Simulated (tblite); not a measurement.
**CH6AlGe (SMILES [CH3][Al][GeH3]) at GFN1-xTB**

Aim: the vertical ionisation energy of CH6AlGe at GFN1-xTB, from 2 runs. Input form: a Python script.

The results are computed with tblite 0.8.0.

22 further runs of the same task are left out: 22 set aside as unsound or not needed.

## (1) The system as given

The species is CH6AlGe (9 atoms), meant as a doublet with charge 0. SMILES: `[CH3][Al][GeH3]`. Geometry: relaxed at PBE0-D4/def2-TZVP.

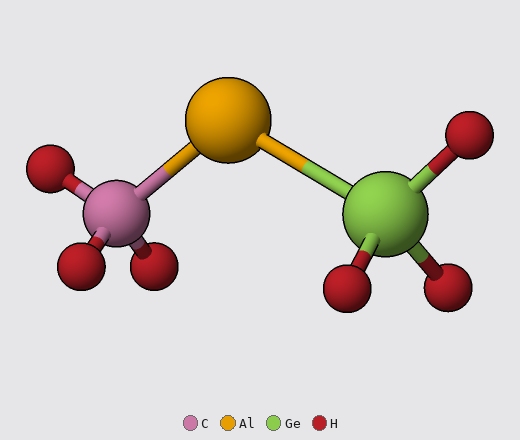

Viewed from a chosen angle; carbon pink, aluminium amber, germanium green, hydrogen red.

## (2) Energy and gradient at GFN1-xTB

Input file script.py:

```python
import json
import numpy as np
from tblite.interface import Calculator

symbols = ["C", "Al", "Ge", "H", "H", "H", "H", "H", "H"]
numbers = np.array([6, 13, 32, 1, 1, 1, 1, 1, 1])
positions = np.array([  # bohr
    [-1.654644, 2.517304, -2.097596],
    [1.666549, 1.027633, -1.347942],
    [1.792972, -2.398440, 1.933946],
    [-2.957799, 1.029523, -2.713647],
    [-1.609480, 3.982031, -3.548906],
    [-2.448518, 3.338768, -0.369252],
    [4.460321, -3.472561, 2.395417],
    [0.099211, -4.662710, 1.195441],
    [0.818440, -1.449420, 4.520603],
])

xtb = Calculator("GFN1-xTB", numbers, positions, charge=0, uhf=1)
xtb.set("accuracy", 0.1)
xtb.add("spin-polarization", 1.0)
wfn = xtb.singlepoint()

print(f"total energy: {wfn.get('energy') * 27.211386:.8f} eV")
eps = np.atleast_2d(wfn.get("orbital-energies")) * 27.211386
occ = np.atleast_2d(wfn.get("orbital-occupations"))
filled = occ.sum(axis=0) if eps.shape[0] == 1 else occ[0]
homo = np.nonzero(filled > 0.5)[0].max()
print(f"HOMO {eps[0, homo]:.4f} eV")
if homo + 1 < eps.shape[1]:
    print(f"LUMO {eps[0, homo + 1]:.4f} eV, gap {eps[0, homo + 1] - eps[0, homo]:.4f} eV")
mu = wfn.get("dipole") * 2.541746
print(f"Dipole moment: {np.linalg.norm(mu):.4f} D, components " + " ".join(f"{c:.4f}" for c in mu))
q = wfn.get("charges")
g = wfn.get("gradient")
print("atom     charge      dE/dx        dE/dy        dE/dz   (Eh/bohr)")
for i, s in enumerate(symbols):
    print(f"{s:<2}{i + 1:<3} {q[i]:9.4f} {g[i, 0]:12.7f} {g[i, 1]:12.7f} {g[i, 2]:12.7f}")
print(f"gradient norm {np.linalg.norm(g):.6f} Eh/bohr")
out = {k: np.asarray(wfn.get(k)).tolist() for k in ("energy", "gradient", "charges", "dipole", "orbital-energies", "orbital-occupations")}
out.update(symbols=symbols, positions=(positions * 0.529177210903).tolist())
json.dump(out, open("results.json", "w"))
```

Launch:

```sh
$ python script.py
```

The log of the run:

```text
------------------------------------------------------------
  cycle        total energy    energy error   density error
------------------------------------------------------------
      1     -8.106659213334  -8.1784160E+00   3.2078143E-01
      2     -8.157981590398  -5.1322377E-02   1.8215115E-01
      3     -8.142622898219   1.5358692E-02   1.3445593E-01
      4     -8.222746253643  -8.0123355E-02   2.2246365E-02
      5     -8.224804346203  -2.0580926E-03   5.4305596E-03
      6     -8.224769001246   3.5344957E-05   3.5226924E-03
      7     -8.224806727377  -3.7726130E-05   7.0216410E-04
      8     -8.224805118423   1.6089532E-06   7.3298128E-04
      9     -8.224807883734  -2.7653109E-06   2.2994574E-04
     10     -8.224807926675  -4.2940467E-08   1.9085814E-04
     11     -8.224808123324  -1.9664904E-07   1.6683669E-05
     12     -8.224808123551  -2.2760993E-10   3.0841622E-06
     13     -8.224808123569  -1.7566393E-11   2.5435692E-06
     14     -8.224808123589  -1.9651836E-11   7.6023997E-07
------------------------------------------------------------

 total:                                   0.028 sec
total energy: -223.80842863 eV
HOMO -9.2370 eV
LUMO -7.5076 eV, gap 1.7294 eV
Dipole moment: 2.7439 D, components 0.1416 1.9575 -1.9175
atom     charge      dE/dx        dE/dy        dE/dz   (Eh/bohr)
C 1     -0.2571    0.0184477   -0.0059466    0.0018054
Al2      0.2715   -0.0273811    0.0007213    0.0049697
Ge3     -0.1052    0.0025964    0.0010770   -0.0015849
H 4      0.0595    0.0020585    0.0005814    0.0020393
H 5      0.0522    0.0033729   -0.0022410    0.0015124
H 6      0.0595    0.0013887   -0.0023534   -0.0009763
H 7     -0.0310    0.0124677    0.0010424   -0.0037045
H 8     -0.0246   -0.0081141   -0.0037705   -0.0096410
H 9     -0.0247   -0.0048367    0.0108893    0.0055801
gradient norm 0.041431 Eh/bohr
```

It took 0.41 s on 1 thread of Intel Xeon at 2.50GHz (Skylake/Cascade Lake), shared host.

## (3) The singlet cation, same level

Input file xtb_job.py:

```python
import json
import numpy as np
from tblite.interface import Calculator

symbols = ["C", "Al", "Ge", "H", "H", "H", "H", "H", "H"]
numbers = np.array([6, 13, 32, 1, 1, 1, 1, 1, 1])
positions = np.array([  # bohr
    [-1.654644, 2.517304, -2.097596],
    [1.666549, 1.027633, -1.347942],
    [1.792972, -2.398440, 1.933946],
    [-2.957799, 1.029523, -2.713647],
    [-1.609480, 3.982031, -3.548906],
    [-2.448518, 3.338768, -0.369252],
    [4.460321, -3.472561, 2.395417],
    [0.099211, -4.662710, 1.195441],
    [0.818440, -1.449420, 4.520603],
])

calc = Calculator("GFN1-xTB", numbers, positions, charge=1, uhf=0)
calc.set("accuracy", 0.1)
calc.add("spin-polarization", 1.0)
wfn = calc.singlepoint()

print(f"Energy: {wfn.get('energy') * 27.211386:.8f} eV")
eps = np.atleast_2d(wfn.get("orbital-energies")) * 27.211386
occ = np.atleast_2d(wfn.get("orbital-occupations"))
filled = occ.sum(axis=0) if eps.shape[0] == 1 else occ[0]
homo = np.nonzero(filled > 0.5)[0].max()
print("  MO   occupation   energy/eV")
for i in range(max(0, homo - 4), min(eps.shape[1], homo + 5)):
    print(f"{i + 1:4d} {filled[i]:10.4f} {eps[0, i]:12.4f}")
mu = wfn.get("dipole") * 2.541746
print(f"|mu|: {np.linalg.norm(mu):.4f} D, components " + " ".join(f"{c:.4f}" for c in mu))
q = wfn.get("charges")
g = wfn.get("gradient")
print("atom     charge      dE/dx        dE/dy        dE/dz   (Eh/bohr)")
for i, s in enumerate(symbols):
    print(f"{s:<2}{i + 1:<3} {q[i]:9.4f} {g[i, 0]:12.7f} {g[i, 1]:12.7f} {g[i, 2]:12.7f}")
print(f"gradient norm {np.linalg.norm(g):.6f} Eh/bohr")
out = {k: np.asarray(wfn.get(k)).tolist() for k in ("energy", "gradient", "charges", "dipole", "orbital-energies", "orbital-occupations")}
out.update(symbols=symbols, positions=(positions * 0.529177210903).tolist())
json.dump(out, open("results.json", "w"))
```

Launch:

```sh
$ python xtb_job.py
```

The log of the run:

```text
------------------------------------------------------------
  cycle        total energy    energy error   density error
------------------------------------------------------------
      1     -7.610911687217  -7.6826684E+00   3.3704862E-01
      2     -7.641482012952  -3.0570326E-02   1.5868814E-01
      3     -7.596835849041   4.4646164E-02   1.7351516E-01
      4     -7.785923919841  -1.8908807E-01   5.6881710E-02
      5     -7.795538175597  -9.6142558E-03   8.0002599E-03
      6     -7.795851187878  -3.1301228E-04   3.5593844E-03
      7     -7.795856432955  -5.2450776E-06   2.5026059E-03
      8     -7.795904870511  -4.8437555E-05   2.0351802E-04
      9     -7.795904708049   1.6246142E-07   1.8648292E-04
     10     -7.795904974098  -2.6604847E-07   2.2124314E-05
     11     -7.795904978996  -4.8981050E-09   3.9717158E-06
     12     -7.795904979131  -1.3557866E-10   1.3352260E-06
------------------------------------------------------------

 total:                                   0.026 sec
Energy: -212.13737961 eV
  MO   occupation   energy/eV
   4     1.0000     -18.8985
   5     1.0000     -18.8727
   6     1.0000     -17.8005
   7     1.0000     -17.7524
   8     1.0000     -16.0219
   9     0.0000     -14.2020
  10     0.0000     -12.8997
  11     0.0000     -12.0175
  12     0.0000     -11.7619
|mu|: 4.1027 D, components 3.6620 0.8763 -1.6290
atom     charge      dE/dx        dE/dy        dE/dz   (Eh/bohr)
C 1     -0.2019   -0.0005263   -0.0089375    0.0085544
Al2      0.5186    0.0068686    0.0129910   -0.0139346
Ge3      0.3110   -0.0101416    0.0095034   -0.0070985
H 4      0.1027   -0.0004357    0.0037051    0.0023949
H 5      0.1076    0.0055318   -0.0033878    0.0021735
H 6      0.1027   -0.0016404   -0.0020869   -0.0034195
H 7      0.0135    0.0040772   -0.0010626    0.0001577
H 8      0.0228   -0.0024665   -0.0080286    0.0028567
H 9      0.0228   -0.0012670   -0.0026961    0.0083154
gradient norm 0.032660 Eh/bohr
```

Wall time 0.45 s (1 thread of Intel Xeon at 2.50GHz (Skylake/Cascade Lake), shared host).

## (4) What came out

Level: GFN1-xTB.

```
                                              quantity        value
                         doublet CH6AlGe: total energy  -8.22481 Eh
                        doublet CH6AlGe: dipole moment       2.74 D
doublet CH6AlGe: HOMO energy (as the program lists it)     -9.24 eV
doublet CH6AlGe: LUMO energy (as the program lists it)     -7.51 eV
             doublet CH6AlGe: largest force on an atom   1.431 eV/Å
                          singlet cation: total energy  -7.79590 Eh
                           singlet cation: HOMO energy    -16.02 eV
                           singlet cation: LUMO energy    -14.20 eV
                         singlet cation: HOMO–LUMO gap      1.82 eV
              singlet cation: largest force on an atom   1.041 eV/Å
    vertical ionisation energy (to the singlet cation)    11.671 eV
```

The vertical ionisation energy comes to 11.67 eV (1126 kJ/mol). The largest force (doublet CH6AlGe) is 1.43 eV/Å: the shape isn't a stationary point for this species at this level. Only the singlet of the ionised species was computed; a triplet could lie lower. No empirical shift is applied, and without it xTB methods put this difference several eV too high. Mulliken charges (doublet CH6AlGe) run from -0.26 on C1 to +0.27 on Al2. Mulliken charges (singlet cation) run from -0.20 on C1 to +0.52 on Al2.
